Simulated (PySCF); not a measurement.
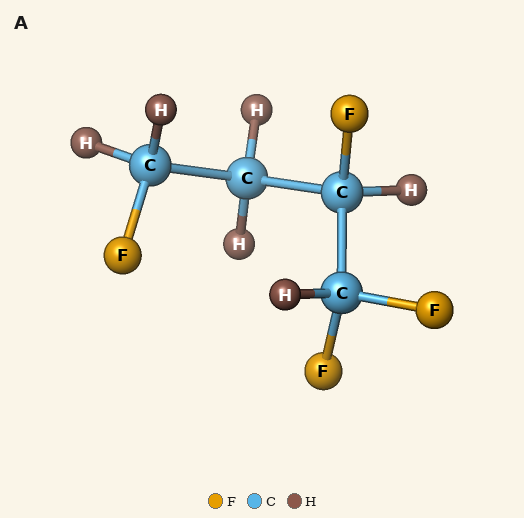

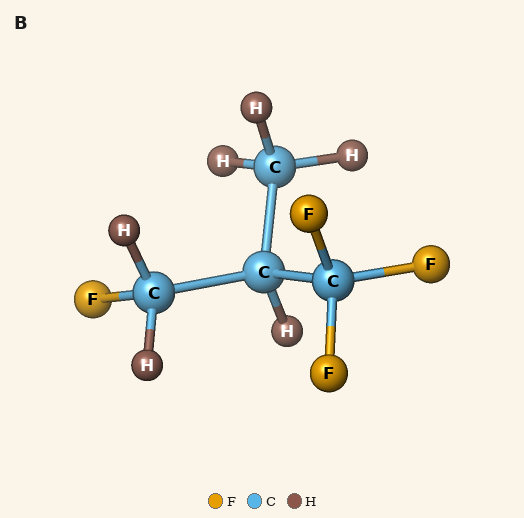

2 stationary structures of one formula. Geometries: GFN2-xTB. Electronic energies: CAM-B3LYP/def2-SVPD (PySCF 2.14.0), without zero-point energy. No frequency run is at hand to confirm each as a minimum. Each is one conformer, not always the lowest.

### Are they conformers, stereoisomers or constitutional isomers?

They are constitutional isomers of C4H6F4: A `FCC[C@@H](F)C(F)F`, B `C[C@H](CF)C(F)(F)F`.

### Which structure is the most stable?

B is lowest; A lies 12.4 kcal/mol above it.

Of two timed runs behind this (TDDFT CAM-B3LYP/def2-SVPD; inputs of 14 atoms), the shorter took 99 s of wall time and the longer 1.8 min, on one thread of Arm Neoverse N1. The hosts were shared with other jobs.
